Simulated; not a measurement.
C$_{2}$H$_{6}$CdO$_{2}$ (Cd(OMe)2)

```xyz
11

Cd    0.0053    0.0006    0.0004
O     0.0030   -0.1714    1.9687
C     0.0899   -1.3994    2.6373
H    -0.7448   -2.0963    2.4103
H     0.0538   -1.2096    3.7276
H     1.0345   -1.9509    2.4434
O     0.0080    0.1726   -1.9681
C    -0.0912    1.3992   -2.6374
H    -1.0342    1.9493   -2.4320
H    -0.0694    1.2077   -3.7277
H     0.7451    2.0981   -2.4225
```

Geometry: B3LYP-D4/def2-SVP; core potentials replace the inner electrons of Cd.

Level of theory: RKS PBE0-D4/def2-TZVP.

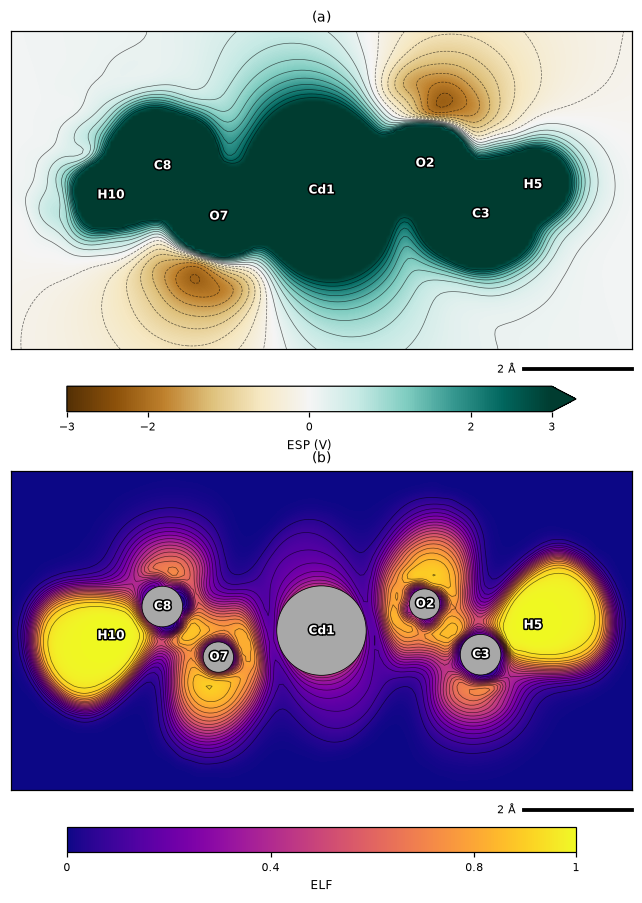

Figure 1. (a) electrostatic potential; (b) ELF on the plane of atoms Cd1, O7 and C8. Grey discs cover the atomic cores in the ELF map.

Q: Interpret the plot.

A:
- Atoms in the plane: Cd, O, C and H.
- C–O (1.40 Å): the ELF peaks at about 0.90 between the atoms (a shared but strongly polarised pair).
- Cd–O (1.98 Å): the ELF peaks at about 0.85 in the valence shell of O, 0.6 Å from its nucleus, and is about 0.15 at the midpoint.
- C–H (1.11 Å): the ELF climbs to about 1 towards the hydrogen, as it does in any bond to H: an ordinary covalent bond to hydrogen.
- The ELF also peaks beside O7 and O2, away from the bonds: lone-pair regions.
- In this plane, outside the dense part of the molecule, the potential is most negative (−2.2 V) near O2 and O7.

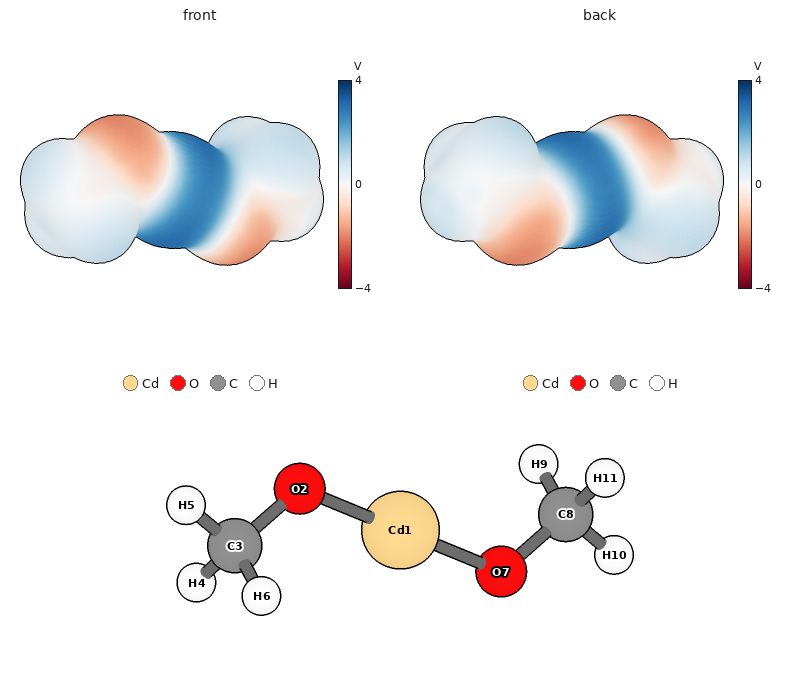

Figure 2. The electrostatic potential painted on the density surface at 0.004 e/bohr³, seen from the front and from behind; the colour scale runs from red (negative) to blue (positive). The bare structure is drawn below in the same view.

Q: Describe the electrostatic potential map.

A: The most negative region (about −1.9 V) lies over O2 and O7, the most positive (about +3.0 V) over Cd1.

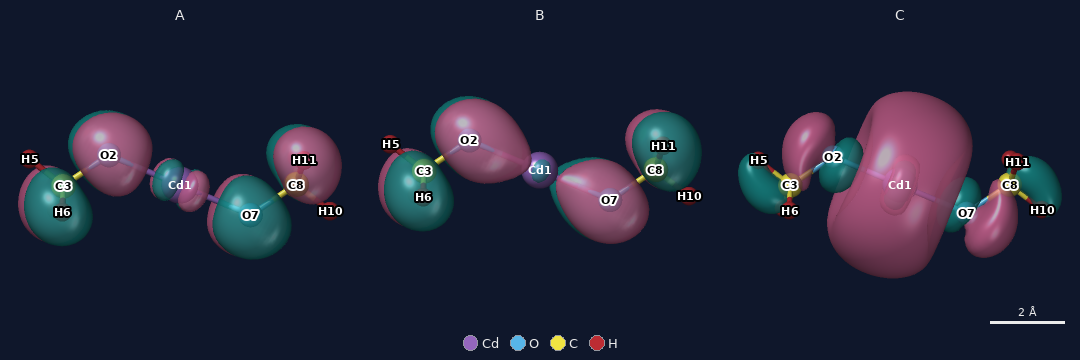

Figure 3. Three frontier orbitals at ±0.06 Å⁻³ᐟ² (teal and pink are the two phases), in no order.

Q: Which picture is the HOMO−1, the HOMO and the LUMO?

A: B is the HOMO−1 (−7.47 eV). It lies mainly on O2 (about 30 %), O7 (about 30 %), C3 (about 5 %) and C8 (about 5 %); it is ungerade (odd under inversion). A is the HOMO (−7.05 eV). It lies mainly on O2 (about 35 %), O7 (about 35 %), C3 (about 5 %), C8 (about 5 %) and Cd1 (about 5 %); it is gerade (even under inversion). C is the LUMO (−1.52 eV). It lies mainly on Cd1 (about 60 %), O2 (about 15 %) and O7 (about 15 %); it is gerade (even under inversion).

Q: What is the HOMO–LUMO gap?

A: 5.53 eV between the orbital energies.

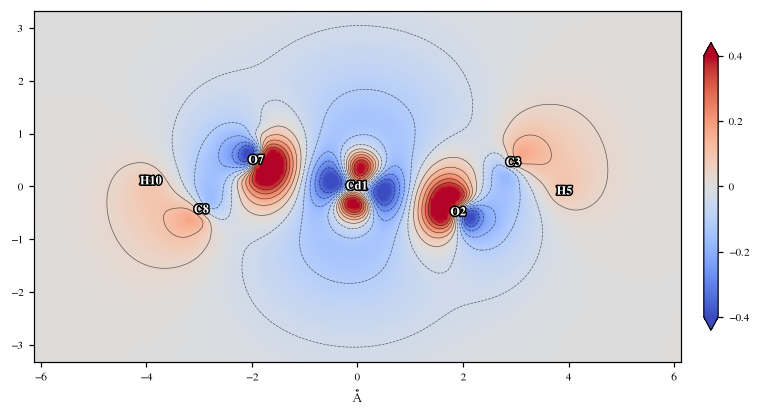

Figure 4. The LUMO on the plane of atoms O2, C3 and H5 (values in Å⁻³ᐟ²; the overall sign is arbitrary).

Q: What is the character of this orbital?

A: It lies mainly on Cd1 (about 60 %), O2 (about 15 %) and O7 (about 15 %); it is gerade (even under inversion). Its energy is −1.52 eV.

Time and hardware: the PBE0-D4/def2-TZVP single point behind this (11 atoms in its input) took 2.3 s on 4 threads of Arm Neoverse V1. Command: `dft run in.yaml --threads 4 --pin off --events-out ev --progress --plain --max-ram 3916MiB`. The host was shared, and the program was a development build.
